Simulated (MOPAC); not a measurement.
CH4Ga: frequency calculation (part 1 of 2)

The run: frequency calculation of CH4Ga, multiplicity 2. Method and program: MNDO, unrestricted (MOPAC 23.2.5).

The geometry was optimised with MNDO.

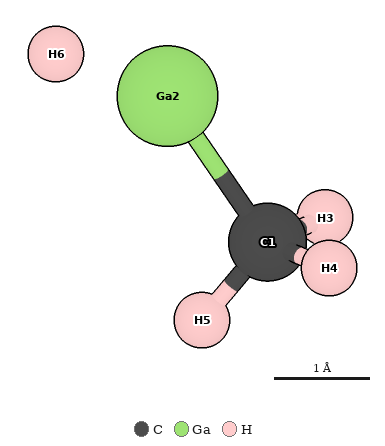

Figure 1. The input geometry (ball-and-stick view, seen at a tilt; atoms are numbered from 1 in the order of the input). Sticks mark near contacts. Bond lengths as drawn: C–Ga 1.94 Å and C–H 1.10 Å.

Input file (input.mop):
```
UHF FORCE CHARGE=0 THERMO DOUBLET MNDO THREADS=1 AUX(PRECISION=6)
CH4Ga, MNDO
[CH3][GaH]
C -0.001888 1 -0.455408 1 -0.532358 1
Ga 0.661833 1 0.371833 1 1.088879 1
H 0.632241 1 -1.314829 1 -0.788490 1
H -1.034718 1 -0.781892 1 -0.346935 1
H 0.026406 1 0.295144 1 -1.334470 1
H 0.022244 1 1.807643 1 2.306014 1
```

Launched with:
```bash
mopac input.mop
```

Output:
```
MOPAC v23.2.5
MNDO CALCULATION RESULTS

 *  MNDO       - The MNDO Hamiltonian to be used
 *  DOUBLET    - SPIN STATE DEFINED AS A DOUBLET
 *  UHF        - UNRESTRICTED HARTREE-FOCK CALCULATION
 *
 *
 *
 *                 CHARGE ON SYSTEM = 0
 *
 *
 *
 *  FORCE      - FORCE CALCULATION SPECIFIED
 *  THREADS=1  - MULTI-THREADING NOT USED
 *  AUX        - OUTPUT AUXILIARY INFORMATION
 *  THERMO     - THERMODYNAMIC QUANTITIES TO BE CALCULATED
UHF FORCE CHARGE=0 THERMO DOUBLET MNDO THREADS=1 AUX(PRECISION=6)
 CH4Ga, MNDO
 [CH3][GaH]
   ATOM   CHEMICAL          X               Y               Z
  NUMBER   SYMBOL      (ANGSTROMS)     (ANGSTROMS)     (ANGSTROMS)

     1       C         -0.00188800  *  -0.45540800  *  -0.53235800  *
     2      Ga          0.66183300  *   0.37183300  *   1.08887900  *
     3       H          0.63224100  *  -1.31482900  *  -0.78849000  *
     4       H         -1.03471800  *  -0.78189200  *  -0.34693500  *
     5       H          0.02640600  *   0.29514400  *  -1.33447000  *
     6       H          0.02224400  *   1.80764300  *   2.30601400  *

          CARTESIAN COORDINATES

    NO.       ATOM           X           Y           Z

     1         C         -0.0019     -0.4554     -0.5324
     2        Ga          0.6618      0.3718      1.0889
     3         H          0.6322     -1.3148     -0.7885
     4         H         -1.0347     -0.7819     -0.3469
     5         H          0.0264      0.2951     -1.3345
     6         H          0.0222      1.8076      2.3060

           Empirical Formula: C H4 Ga  =     6 atoms

      MOLECULAR POINT GROUP   :   C1

 DOUBLET STATE CALCULATION

          UHF CALCULATION, NO. OF ALPHA ELECTRONS =    6
                           NO. OF BETA  ELECTRONS =    5

          HEAT OF FORMATION =      61.104165 KCALS/MOLE

          CARTESIAN COORDINATE DERIVATIVES

   NUMBER  ATOM         X            Y            Z

     1       C      0.012417    -0.006824     0.011081
     2      Ga      0.011591     0.002385    -0.006011
     3       H     -0.006471    -0.014639     0.007998
     4       H      0.000597     0.000132     0.018117
     5       H     -0.018064     0.018712    -0.029409
     6       H     -0.000072     0.000233    -0.001776

 DIPOLE           X         Y         Z       TOTAL
 POINT-CHG.     2.061     0.261     0.034     2.077
 HYBRID        -1.246    -0.022    -0.003     1.246
 SUM            0.815     0.239     0.032     0.849

          GRADIENT NORM =   0.05189

          MOLECULAR WEIGHT =   85.78

          ROTATIONAL CONSTANTS IN CM(-1)

          A =    3.29807924   B =    0.30647184   C =    0.29663247

           PRINCIPAL MOMENTS OF INERTIA IN UNITS OF 10**(-40)*GRAM-CM**2

          A =        8.4876   B =       91.3387   C =       94.3685

          ORIENTATION OF MOLECULE IN FORCE CALCULATION

    NO.       ATOM         X         Y         Z

     1          C      -1.6021    0.0165    0.0022
     2         Ga       0.3352    0.0165    0.0022
     3          H      -1.9662    1.0527    0.0022
     4          H      -1.9402   -0.5094   -0.9016
     5          H      -1.9432   -0.5102    0.9043
     6          H       1.7477   -1.3703   -0.1812

    FIRST DERIVATIVES WILL BE USED IN THE CALCULATION OF SECOND DERIVATIVES

          ESTIMATED TIME TO COMPLETE CALCULATION =        0.00 SECONDS

    FOR POINT-GROUP C1   THERE ARE   1 UNIQUE SYMMETRY FUNCTIONS.

 STEP:   1 TIME =     0.00 SECS, INTEGRAL =      0.00 TIME LEFT: 172800.00
 STEP:   2 TIME =     0.01 SECS, INTEGRAL =      0.01 TIME LEFT: 172799.99
 STEP:   3 TIME =     0.01 SECS, INTEGRAL =      0.02 TIME LEFT: 172799.98
 STEP:   4 TIME =     0.01 SECS, INTEGRAL =      0.02 TIME LEFT: 172799.98
 STEP:   5 TIME =     0.00 SECS, INTEGRAL =      0.02 TIME LEFT: 172799.98
 STEP:   6 TIME =     0.01 SECS, INTEGRAL =      0.03 TIME LEFT: 172799.97
 STEP:   7 TIME =     0.00 SECS, INTEGRAL =      0.03 TIME LEFT: 172799.97
 STEP:   8 TIME =     0.00 SECS, INTEGRAL =      0.03 TIME LEFT: 172799.97
 STEP:   9 TIME =     0.01 SECS, INTEGRAL =      0.04 TIME LEFT: 172799.96
 STEP:  10 TIME =     0.00 SECS, INTEGRAL =      0.04 TIME LEFT: 172799.96
 STEP:  11 TIME =     0.00 SECS, INTEGRAL =      0.04 TIME LEFT: 172799.96
 STEP:  12 TIME =     0.01 SECS, INTEGRAL =      0.05 TIME LEFT: 172799.95
 STEP:  13 TIME =     0.00 SECS, INTEGRAL =      0.05 TIME LEFT: 172799.95
 STEP:  14 TIME =     0.01 SECS, INTEGRAL =      0.05 TIME LEFT: 172799.95
 STEP:  15 TIME =     0.00 SECS, INTEGRAL =      0.05 TIME LEFT: 172799.95
 STEP:  16 TIME =     0.01 SECS, INTEGRAL =      0.06 TIME LEFT: 172799.94
 STEP:  17 TIME =     0.01 SECS, INTEGRAL =      0.07 TIME LEFT: 172799.93
 STEP:  18 TIME =     0.00 SECS, INTEGRAL =      0.07 TIME LEFT: 172799.93

(To convert to Hartree/Bohr^2, multiply by (10^(-21) x N x a0^2)/(4.184 x 627.51) =  0.0642)

           FORCE MATRIX IN MILLIDYNES/ANGSTROM

                  C  1      Ga  2       H  3       H  4       H  5       H  6
 ------------------------------------------------------------------------------
     C    1  13.366228
    Ga    2   3.127742   3.761538
     H    3   5.528868   0.252778   6.237282
     H    4   5.514944   0.255809   0.610974   6.221027
     H    5   5.517375   0.256186   0.611529   0.608664   6.223639
     H    6   0.143335   0.234181   0.009978   0.017456   0.016122   0.301926

          HEAT OF FORMATION =      61.104165 KCALS/MOLE

          ZERO POINT ENERGY      24.207 KCAL/MOL

           NORMAL COORDINATE ANALYSIS (Total motion = 1 Angstrom)

   Root No.       1         2         3         4         5         6         7         8

                 1 A       2 A       3 A       4 A       5 A       6 A       7 A       8 A

                  39.0     136.9     563.8     565.7     691.3     732.4    1324.1    1436.0

           1   -0.0000   -0.0108   -0.0024   -0.0054    0.1230    0.0933    0.0832    0.0007
           2   -0.0016    0.0425    0.0334    0.0489    0.0075   -0.0042    0.0021   -0.0471
           3    0.0168    0.0053   -0.0480    0.0340    0.0009   -0.0001    0.0002    0.0015
           4   -0.0001   -0.0055    0.0006    0.0013   -0.0317   -0.0164   -0.0021   -0.0000
           5    0.0011   -0.0172   -0.0037   -0.0056    0.0035   -0.0049   -0.0005   -0.0001
           6   -0.0098   -0.0020    0.0048   -0.0035    0.0005   -0.0007   -0.0001    0.0000
           7   -0.0026    0.0401   -0.2402   -0.3532    0.0882    0.1593   -0.2804   -0.1368
           8   -0.0025    0.0599   -0.0584   -0.0855   -0.0047    0.0192   -0.1076   -0.0716
           9    0.2081    0.0021    0.0802   -0.0576   -0.0023    0.0010   -0.0001   -0.0149
          10   -0.0167   -0.0324   -0.1815    0.3929    0.1664    0.1079   -0.2757    0.0612
          11    0.1580    0.0528   -0.0576   -0.0761   -0.0150    0.0046    0.0467    0.3285
          12   -0.0697    0.0083    0.0795   -0.0573   -0.0060   -0.0092    0.0881   -0.2268
          13    0.0195   -0.0246    0.4259   -0.0364    0.1560    0.1107   -0.2762    0.0684
          14   -0.1626    0.0617   -0.0497   -0.0811   -0.0142    0.0040    0.0470    0.3139
          15   -0.0697    0.0103    0.0819   -0.0557    0.0039    0.0098   -0.0889    0.2235
          16    0.0079    0.5269   -0.0177   -0.0318    0.3133   -0.3555   -0.0134    0.0018
          17   -0.0487    0.5105    0.0272    0.0457   -0.2957    0.3617    0.0233   -0.0016
          18    0.4107    0.0563   -0.0030    0.0090   -0.0405    0.0488    0.0032   -0.0003

   Root No.       9        10        11        12

                 9 A      10 A      11 A      12 A

                1438.0    3317.6    3319.3    3368.8

           1    0.0001   -0.0000   -0.0000    0.0216
           2   -0.0015   -0.0043   -0.0518   -0.0016
           3   -0.0461   -0.0576    0.0039   -0.0002
           4   -0.0000   -0.0000   -0.0000    0.0002
           5    0.0000   -0.0000   -0.0002   -0.0000
           6   -0.0001   -0.0002    0.0000   -0.0000
           7   -0.0046   -0.0125   -0.1555   -0.1007
           8   -0.0024    0.0341    0.4255    0.3279
           9    0.4406   -0.0243    0.0017   -0.0001
          10    0.1224    0.1504    0.0685   -0.0837
          11   -0.2083    0.2339    0.0859   -0.1531
          12    0.0518    0.3811    0.1868   -0.2622
          13   -0.1181   -0.1372    0.0889   -0.0857
          14    0.2285   -0.2153    0.1169   -0.1552
          15    0.0660    0.3417   -0.2360    0.2648
          16    0.0001    0.0000    0.0002   -0.0006
          17   -0.0003   -0.0000    0.0000    0.0012
          18    0.0001    0.0000    0.0000    0.0002

           MASS-WEIGHTED COORDINATE ANALYSIS (NORMAL COORDINATES)

   Root No.       1         2         3         4         5         6         7         8

                 1 A       2 A       3 A       4 A       5 A       6 A       7 A       8 A

                  39.0     136.9     563.8     565.7     691.3     732.4    1324.1    1436.0

           1   -0.0003   -0.0482   -0.0139   -0.0312    0.6014    0.4891    0.4881    0.0040
           2   -0.0103    0.1893    0.1961    0.2818    0.0365   -0.0218    0.0124   -0.2685
           3    0.1083    0.0235   -0.2820    0.1959    0.0042   -0.0005    0.0011    0.0086
           4   -0.0017   -0.0591    0.0085    0.0187   -0.3728   -0.2071   -0.0297   -0.0006
           5    0.0168   -0.1848   -0.0530   -0.0774    0.0410   -0.0621   -0.0071   -0.0015
           6   -0.1526   -0.0217    0.0682   -0.0489    0.0059   -0.0090   -0.0009    0.0001
           7   -0.0048    0.0517   -0.4089   -0.5898    0.1249    0.2419   -0.4766   -0.2259
           8   -0.0047    0.0772   -0.0994   -0.1428   -0.0067    0.0291   -0.1829   -0.1182
           9    0.3888    0.0027    0.1365   -0.0962   -0.0033    0.0015   -0.0002   -0.0245
          10   -0.0312   -0.0418   -0.3089    0.6559    0.2356    0.1638   -0.4687    0.1011
          11    0.2953    0.0680   -0.0981   -0.1270   -0.0212    0.0071    0.0793    0.5424
          12   -0.1303    0.0108    0.1354   -0.0956   -0.0085   -0.0139    0.1498   -0.3745
          13    0.0364   -0.0317    0.7249   -0.0608    0.2208    0.1681   -0.4695    0.1130
          14   -0.3039    0.0795   -0.0845   -0.1355   -0.0201    0.0061    0.0799    0.5183
          15   -0.1302    0.0133    0.1395   -0.0929    0.0055    0.0148   -0.1512    0.3690
          16    0.0147    0.6795   -0.0302   -0.0531    0.4436   -0.5398   -0.0228    0.0030
          17   -0.0910    0.6584    0.0464    0.0762   -0.4187    0.5493    0.0396   -0.0027
          18    0.7675    0.0726   -0.0051    0.0151   -0.0574    0.0740    0.0054   -0.0005

   Root No.       9        10        11        12

                 9 A      10 A      11 A      12 A

                1438.0    3317.6    3319.3    3368.8

           1    0.0005   -0.0001   -0.0002    0.1312
           2   -0.0087   -0.0224   -0.2975   -0.0096
           3   -0.2687   -0.2977    0.0225   -0.0012
           4   -0.0002   -0.0001   -0.0003    0.0027
           5    0.0000   -0.0002   -0.0021   -0.0004
           6   -0.0018   -0.0022    0.0002   -0.0001
           7   -0.0078   -0.0187   -0.2586   -0.1768
           8   -0.0041    0.0511    0.7075    0.5761
           9    0.7436   -0.0364    0.0028   -0.0001
          10    0.2066    0.2251    0.1139   -0.1470
          11   -0.3515    0.3501    0.1428   -0.2690
          12    0.0874    0.5705    0.3107   -0.4607
          13   -0.1992   -0.2055    0.1478   -0.1506
          14    0.3857   -0.3223    0.1943   -0.2727
          15    0.1114    0.5115   -0.3925    0.4651
          16    0.0002    0.0001    0.0003   -0.0011
          17   -0.0005   -0.0000    0.0000    0.0022
          18    0.0001    0.0000    0.0000    0.0003

          DESCRIPTION OF VIBRATIONS

 VIBRATION          1    1A          ATOM PAIR     ENERGY CONTRIBUTION    RADIAL
 FREQUENCY            38.97         C 1 -- H 3         +35.1% (999.0%)      0.1%
 TRANSITION DIPOLE   0.0881         C 1 -- H 5         +31.1% (978.8%)      3.1%
 TRAVEL (Ang.)       0.0000         C 1 -- H 4         +30.7% (972.6%)      2.3%
 REDUCED MASS        0.4469         C 1 -- Ga2          +3.0% (302.5%)      0.0%
 EFFECTIVE MASS     58.9364
 FORCE CONSTANT      0.0004

 VIBRATION          2    2A          ATOM PAIR     ENERGY CONTRIBUTION    RADIAL
 FREQUENCY           136.94         C 1 -- Ga2         +25.7% (153.6%)      0.1%
 TRANSITION DIPOLE   0.2176         C 1 -- H 5         +24.3% (149.4%)     12.3%
 TRAVEL (Ang.)       0.7250         C 1 -- H 4         +22.8% (144.6%)     29.7%
 REDUCED MASS        0.9368         C 1 -- H 3         +16.7% (123.9%)     83.9%
 EFFECTIVE MASS     16.6944         Ga2 -- H 6         +10.6% ( 98.5%)      0.4%
 FORCE CONSTANT      0.0104

 VIBRATION          3    3A          ATOM PAIR     ENERGY CONTRIBUTION    RADIAL
 FREQUENCY           563.82         C 1 -- H 5         +40.2% (118.9%)      7.9%
 TRANSITION DIPOLE   0.0862         C 1 -- H 3         +25.2% ( 94.1%)      5.2%
 TRAVEL (Ang.)       0.4738         C 1 -- H 4         +22.1% ( 88.1%)      3.6%
 REDUCED MASS        0.5329         C 1 -- Ga2         +12.4% ( 65.9%)      0.3%
 EFFECTIVE MASS      4.3427
 FORCE CONSTANT      0.0998

 VIBRATION          4    4A          ATOM PAIR     ENERGY CONTRIBUTION    RADIAL
 FREQUENCY           565.69         C 1 -- H 4         +36.7% (113.5%)      6.9%
 TRANSITION DIPOLE   0.1059         C 1 -- H 3         +32.1% (106.0%)      8.0%
 TRAVEL (Ang.)       0.4750         C 1 -- H 5         +18.3% ( 80.1%)      0.3%
 REDUCED MASS        0.5284         C 1 -- Ga2         +12.4% ( 65.9%)      1.3%
 EFFECTIVE MASS      4.3707
 FORCE CONSTANT      0.0996

 VIBRATION          5    5A          ATOM PAIR     ENERGY CONTRIBUTION    RADIAL
 FREQUENCY           691.25         C 1 -- Ga2         +29.2% ( 94.5%)    100.0%
 TRANSITION DIPOLE   0.1413         C 1 -- H 3         +19.5% ( 77.2%)      6.0%
 TRAVEL (Ang.)       0.1770         C 1 -- H 5         +18.3% ( 74.7%)     14.5%
 REDUCED MASS        3.1120         C 1 -- H 4         +18.2% ( 74.6%)     16.5%
 EFFECTIVE MASS     13.6216         Ga2 -- H 6         +14.7% ( 67.1%)     93.2%
 FORCE CONSTANT      0.8761

 VIBRATION          6    6A          ATOM PAIR     ENERGY CONTRIBUTION    RADIAL
 FREQUENCY           732.45         Ga2 -- H 6         +27.6% ( 75.4%)     91.5%
 TRANSITION DIPOLE   0.1584         C 1 -- Ga2         +23.7% ( 69.8%)     99.7%
 TRAVEL (Ang.)       0.2759         C 1 -- H 4         +16.6% ( 58.4%)      8.9%
 REDUCED MASS        1.2092         C 1 -- H 5         +16.5% ( 58.3%)      9.4%
 EFFECTIVE MASS      7.0282         C 1 -- H 3         +15.5% ( 56.5%)     26.5%
 FORCE CONSTANT      0.3822
```

The MOPAC run behind this (6 atoms in its input) took 0.14 s (wall time) on one thread of Arm Neoverse N1. The host was shared with other jobs, which can slow a run.
